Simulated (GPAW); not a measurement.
# 1T-MnBr2 monolayer: work function by functional and basis, part 2 of 2

Wanted: work functions and dipole of 1T-MnBr2 monolayer, with the cost of each level. Where a layer proves gapped, the work function hangs on where the smearing puts the Fermi level, and the band edges take its place.

GPAW 26.7.0; GPAW, PAW setups; layer in a repeated cell with vacuum, relaxation of atoms and in-plane cell (the session's first sound run).

So far, upper work function (eV): step 3 (the slab's potential, PBE, GPAW) 5.19; step 4 (OptPBE vdW: xc = "optPBE-vdW", GPAW, PAW setups, GPAW) 5.47; step 5 (self-consistent run: xc = "LDA") 5.53; step 6 (self-consistent run: xc = "vdW-DF2", GPAW, PAW setups, GPAW) 5.66.

### 7. Self-consistent run: xc = "RPBE"

Level of this step: GPAW, PAW setups; slab in vacuum (GPAW).

The same geometry under RPBE, to see how far the functional moves the levels against the vacuum.

File run.py:

```python
import json
import numpy as np
from ase import Atoms
from gpaw import GPAW, PW

slab = Atoms(
    ['Br', 'Mn', 'Br'],
    positions=[
        [1.94731, 1.12428, 8.00000],
        [0.00000, 0.00000, 9.50815],
        [0.00000, 2.24856, 11.01630]],
    cell=[[3.89462, 0.0, 0.0], [-1.94731, 3.37284, 0.0], [0.0, 0.0, 19.0163]],
    pbc=[True, True, False],
    magmoms=[0.0, 4.0, 0.0])

slab.calc = GPAW(mode=PW(400), xc='RPBE', kpts={'size': (9, 9, 1), 'gamma': True},
                 occupations={'name': 'fermi-dirac', 'width': 0.05}, nbands='160%',
                 convergence={'density': 1e-05}, maxiter=200,
                 poissonsolver={'dipolelayer': 'xy'},
                 symmetry={'tolerance': 1e-3}, txt='slab.txt')
result = {}
energy = slab.get_potential_energy()
fermi = slab.calc.get_fermi_level()
v = slab.calc.get_electrostatic_potential().mean((0, 1)) - fermi
n = slab.calc.get_pseudo_density().mean((0, 1))
L = slab.cell[2, 2]
z = np.arange(len(v)) * L / len(v)
low, high = slab.positions[:, 2].min(), slab.positions[:, 2].max()
below, above = np.interp([low - 5.8, high + 5.8], z, v)
slopes = [np.interp(x, z, np.gradient(v, z)) for x in (low - 5.8, high + 5.8)]
eps = np.array([[slab.calc.get_eigenvalues(k, s) for k in range(len(slab.calc.get_ibz_k_points()))]
                for s in range(slab.calc.get_number_of_spins())]) - fermi
top, bottom = eps[eps < 0].max(), eps[eps > 0].min()
dipole = slab.get_dipole_moment()[2]
print(f'energy {energy:.4f} eV, Fermi level {fermi:.4f} eV, dipole {dipole:.5f} e A')
print(f'potential 5.8 A off the faces, from the Fermi level: lower {below:.4f} eV, upper {above:.4f} eV')
print(f'slope of the potential there: lower {slopes[0]:.5f}, upper {slopes[1]:.5f} eV/A')
print(f'nearest levels on the mesh: {top:.4f} and {bottom:.4f} eV')
print('magnetic moment', round(slab.get_magnetic_moment(), 3))
result.update(energy=energy, fermi=fermi, dipole=dipole, below=below, above=above, slopes=slopes, edges=[top, bottom],
              z=z.tolist(), v=v.tolist(), n=n.tolist(), positions=slab.positions.tolist(),
              forces=slab.get_forces(apply_constraint=False).tolist(), moments=slab.get_magnetic_moments().tolist())
json.dump(result, open('result.json', 'w'))
```

Launch:

```
> OMP_NUM_THREADS=1 OPENBLAS_NUM_THREADS=1 python run.py
```

The program printed:

```text
energy -14.5827 eV, Fermi level -2.2545 eV, dipole -0.00003 e A
potential 5.8 A off the faces, from the Fermi level: lower 5.0677 eV, upper 5.0677 eV
slope of the potential there: lower 0.00001, upper -0.00001 eV/A
nearest levels on the mesh: -0.8715 and 0.8890 eV
magnetic moment 5.0
```

Wall time 72 s (1 thread of Arm Neoverse V1, shared host); peak memory 0.25 GiB.

Numbers from this step:

- dipole along the normal: -2.89e-5 e·Å
- levels nearest the Fermi level on the mesh: -0.8715, 0.8890 eV from the Fermi level
- upper work function: 5.068 eV
- lower work function: 5.068 eV
- site moments: 0.08710, 4.353, 0.08710 μB
- upper ionisation energy: 5.939 eV
- sum of the site moments: 4.527 μB

The highest filled level lies 0.872 eV under the Fermi level, so the ionisation energy from the upper face is 5.068 + 0.872 = 5.939 eV, against 5.984 eV in the base run.

### 8. Self-consistent run: xc = "revPBE"

The same geometry under revPBE, to see how far the functional moves the levels against the vacuum.

Changes to run.py since step 7:

```diff
@@ -15,3 +15,3 @@
 
-slab.calc = GPAW(mode=PW(400), xc='RPBE', kpts={'size': (9, 9, 1), 'gamma': True},
+slab.calc = GPAW(mode=PW(400), xc='revPBE', kpts={'size': (9, 9, 1), 'gamma': True},
                  occupations={'name': 'fermi-dirac', 'width': 0.05}, nbands='160%',
```

The program printed:

```text
energy -14.6205 eV, Fermi level -2.2671 eV, dipole -0.00003 e A
potential 5.8 A off the faces, from the Fermi level: lower 5.0706 eV, upper 5.0706 eV
slope of the potential there: lower 0.00001, upper -0.00001 eV/A
nearest levels on the mesh: -0.8563 and 0.8737 eV
magnetic moment 5.0
```

The job ended after 72 s (1 thread; peak memory 0.25 GiB).

This step gave:

```yaml
dipole_along_the_normal: -2.90e-5 e·Å
levels_nearest_the_fermi_level_on_the_mesh: -0.8563, 0.8737 eV from the Fermi level
upper_work_function: 5.071 eV
lower_work_function: 5.071 eV
site_moments: 0.08763, 4.349, 0.08763 μB
upper_ionisation_energy: 5.927 eV
sum_of_the_site_moments: 4.525 μB
```

The highest filled level lies 0.856 eV under the Fermi level, so the ionisation energy from the upper face is 5.071 + 0.856 = 5.927 eV, against 5.984 eV in the base run.

### 9. Real-space grid: mode = "fd"

A real-space grid is a second complete basis, so it checks the plane-wave result.

Changes to run.py since step 8:

```diff
@@ -3,3 +3,3 @@
 from ase import Atoms
-from gpaw import GPAW, PW
+from gpaw import GPAW
 
@@ -15,3 +15,3 @@
 
-slab.calc = GPAW(mode=PW(400), xc='revPBE', kpts={'size': (9, 9, 1), 'gamma': True},
+slab.calc = GPAW(mode='fd', h=0.18, xc='PBE', kpts={'size': (9, 9, 1), 'gamma': True},
                  occupations={'name': 'fermi-dirac', 'width': 0.05}, nbands='160%',
```

The program printed:

```text
energy -15.2629 eV, Fermi level -5.1916 eV, dipole -0.00000 e A
potential 5.8 A off the faces, from the Fermi level: lower 5.1916 eV, upper 5.1916 eV
slope of the potential there: lower -0.00000, upper 0.00000 eV/A
nearest levels on the mesh: -0.7939 and 0.8127 eV
magnetic moment 5.0
```

The job ended after 3.1 min (1 thread; peak memory 0.77 GiB).

Numbers from this step:

```
dipole along the normal                    : -5.21e-7 e·Å
levels nearest the Fermi level on the mesh : -0.7939, 0.8127 eV from the Fermi level
upper work function                        : 5.192 eV
lower work function                        : 5.192 eV
site moments                               : 0.09264, 4.334, 0.09264 μB
upper ionisation energy                    : 5.985 eV
sum of the site moments                    : 4.519 μB
```

Table of electrostatic potential energy of an electron (without an applied field's), less the Fermi level, planar mean by z:

| z (Å) | electrostatic potential energy of an electron (without an applied field's), less the Fermi level, planar mean (eV) |
| --- | --- |
| 0 | 5.19 |
| 1 | 5.19 |
| 2 | 5.19 |
| 3 | 5.19 |
| 4 | 5.19 |
| 5 | 5.19 |
| 6 | 5.12 |
| 7 | 3.37 |
| 8 | -11.6 |
| 9 | -3.95 |
| 10 | -4.09 |
| 11 | -11.6 |
| 12 | 3.28 |
| 13 | 5.11 |
| 14 | 5.19 |
| 15 | 5.19 |
| 16 | 5.19 |
| 17 | 5.19 |
| 18 | 5.19 |

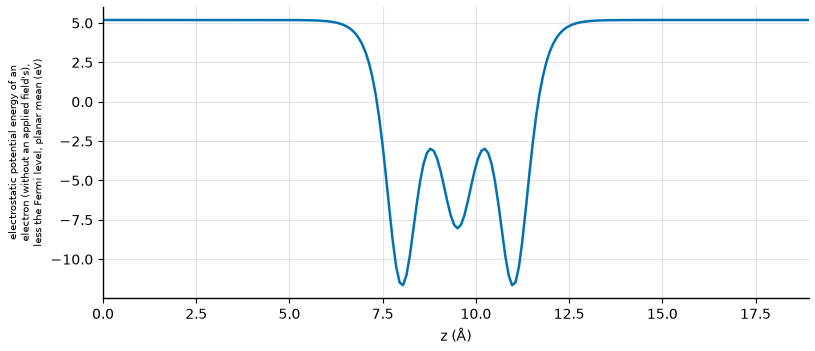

Electrostatic potential energy of an electron (without an applied field's), less the Fermi level, planar mean against z.

The highest filled level lies 0.794 eV under the Fermi level, so the ionisation energy from the upper face is 5.192 + 0.794 = 5.985 eV, against 5.984 eV in the base run.

### 10. Atomic orbitals: mode = "lcao"

Atom-centred orbitals end a few angstrom from the surface, which tests how much the density's tail matters.

Changes to run.py since step 9:

```diff
@@ -15,4 +15,4 @@
 
-slab.calc = GPAW(mode='fd', h=0.18, xc='PBE', kpts={'size': (9, 9, 1), 'gamma': True},
-                 occupations={'name': 'fermi-dirac', 'width': 0.05}, nbands='160%',
+slab.calc = GPAW(mode='lcao', basis='dzp', h=0.18, xc='PBE', kpts={'size': (9, 9, 1), 'gamma': True},
+                 occupations={'name': 'fermi-dirac', 'width': 0.05}, nbands='120%',
                  convergence={'density': 1e-05}, maxiter=200,
```

The program printed:

```text
energy -14.3802 eV, Fermi level -4.9801 eV, dipole -0.00000 e A
potential 5.8 A off the faces, from the Fermi level: lower 4.9801 eV, upper 4.9801 eV
slope of the potential there: lower -0.00000, upper 0.00000 eV/A
nearest levels on the mesh: -0.9481 and 1.0283 eV
magnetic moment 5.0
```

Elapsed: 63 s, on 1 thread; peak memory 0.32 GiB.

This step gave:

```
levels nearest the Fermi level on the mesh : -0.9481, 1.028 eV from the Fermi level
upper work function                        : 4.980 eV
lower work function                        : 4.980 eV
site moments                               : 0.08631, 4.379, 0.08631 μB
upper ionisation energy                    : 5.928 eV
sum of the site moments                    : 4.552 μB
```

Electrostatic potential energy of an electron (without an applied field's), less the Fermi level, planar mean against z:

| z (Å) | electrostatic potential energy of an electron (without an applied field's), less the Fermi level, planar mean (eV) |
| --- | --- |
| 0 | 4.98 |
| 1 | 4.98 |
| 2 | 4.98 |
| 3 | 4.98 |
| 4 | 4.98 |
| 5 | 4.98 |
| 6 | 4.94 |
| 7 | 3.26 |
| 8 | -11.8 |
| 9 | -4.25 |
| 10 | -4.39 |
| 11 | -11.8 |
| 12 | 3.16 |
| 13 | 4.94 |
| 14 | 4.98 |
| 15 | 4.98 |
| 16 | 4.98 |
| 17 | 4.98 |
| 18 | 4.98 |

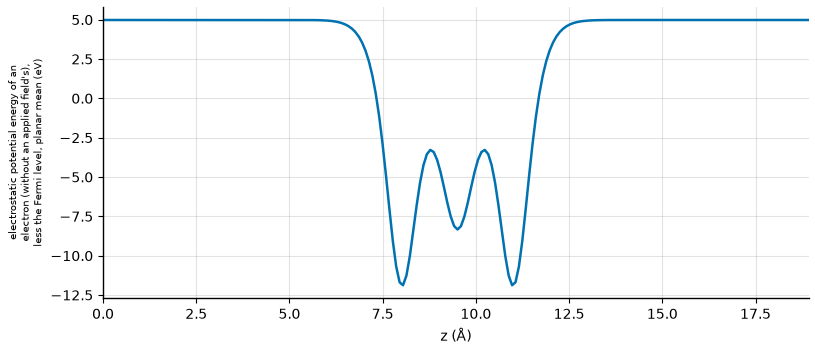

Electrostatic potential energy of an electron (without an applied field's), less the Fermi level, planar mean, plotted against z.

The highest filled level lies 0.948 eV under the Fermi level, so the ionisation energy from the upper face is 4.980 + 0.948 = 5.928 eV, against 5.984 eV in the base run.

### 11. Cost and result by level

Times are for 1 thread of Arm Neoverse V1, shared host. The runs compared:

| no. | run | upper ionisation energy (eV) | time | memory (GiB) |
| --- | --- | --- | --- | --- |
| 1 | pw | 5.984 | 71 s | 0.25 |
| 2 | optPBE vdW | 6.224 | 83 s | 0.41 |
| 3 | LDA | 6.150 | 64 s | 0.24 |
| 4 | vdW DF2 | 6.304 | 77 s | 0.41 |
| 5 | RPBE | 5.939 | 72 s | 0.25 |
| 6 | revPBE | 5.927 | 72 s | 0.25 |
| 7 | fd | 5.985 | 3.1 min | 0.77 |
| 8 | lcao | 5.928 | 63 s | 0.32 |

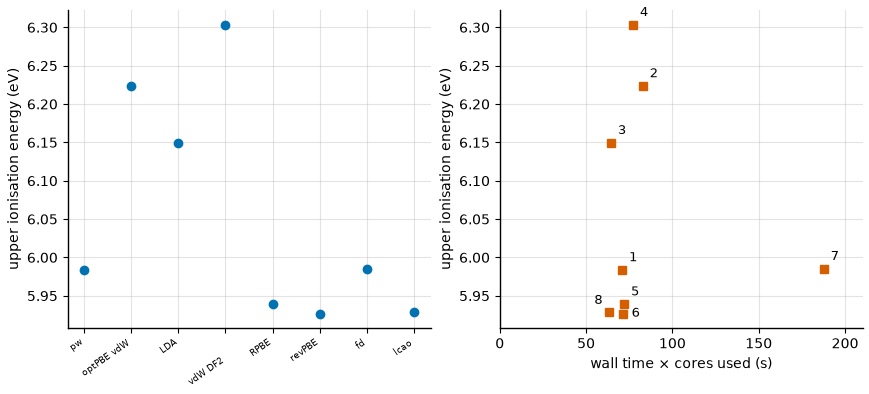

The series as plots; the last panel sets the first result against cost, with the runs numbered as in the table.

### 12. Side by side

Results and costs are gathered.

This step: comparison of work functions, dipole and cost (GPAW 26.7.0).

Ladder, by row:

| step | code | work function, upper (eV) | work function, lower (eV) | dipole (e Å) | wall time (s) | peak memory (GiB) | threads |
| --- | --- | --- | --- | --- | --- | --- | --- |
| pw | GPAW | 5.19 | 5.19 | -2.90e-5 | 70.88 | 0.25 | 1 |
| optPBE-vdW | GPAW | 5.467 | 5.467 | -2.90e-5 | 82.85 | 0.41 | 1 |
| LDA | GPAW | 5.534 | 5.534 | -2.94e-5 | 64.41 | 0.24 | 1 |
| vdW-DF2 | GPAW | 5.658 | 5.658 | -2.90e-5 | 77.18 | 0.41 | 1 |
| RPBE | GPAW | 5.068 | 5.068 | -2.89e-5 | 72.01 | 0.25 | 1 |
| revPBE | GPAW | 5.071 | 5.071 | -2.90e-5 | 71.55 | 0.25 | 1 |
| fd | GPAW | 5.192 | 5.192 | -5.21e-7 | 187.7 | 0.77 | 1 |
| lcao | GPAW | 4.98 | 4.98 | -5.21e-7 | 63.43 | 0.32 | 1 |

### 13. Results

```
work function, both faces (Fermi level placed in the gap by the smearing)        : 5.19 eV
ionisation energy from the upper face (highest filled level on the mesh)         : 5.98 eV
electron affinity from the upper face (lowest empty Kohn-Sham level on the mesh) : 4.38 eV
dipole along the normal                                                          : -2.9e-5 e Å, near the numerical noise
```

**Reading.** With plane waves and PBE the ionisation energy from the upper face is 5.98 eV and the Kohn-Sham electron affinity 4.38 eV. The levels nearest the Fermi level on the mesh lie 1.61 eV apart, so the slab is gapped there: the smearing puts the Fermi level inside the gap, and from either face the ionisation energy is the work function plus 0.79 eV. Both are Kohn-Sham levels on the mesh, and semilocal gaps are too small, so the affinity tends to come out too large and the ionisation energy too small. Work functions of a gapped slab move with the place of the Fermi level in the gap; over the runs without a planted fault the highest filled level on the mesh lies 5.93 (revPBE) to 6.30 eV (vdW-DF2) under the upper vacuum level. The starting lattice was a guess from atomic radii; the relaxation moved it by 10 %. One magnetic start was tried; another order may lie lower. The layer's cell and atoms come from the relaxation; spin-orbit coupling and temperature are left out.

[Logs are printed without paths, hosts, clocks, repeated set-up lines and the standing remarks that a program may print on its own settings, such as how far it seeks lower states.]

[Hosts, paths, dates, database ids (printed as entryN), source tags and the programs' standing remarks are cut or masked in the printed files.]
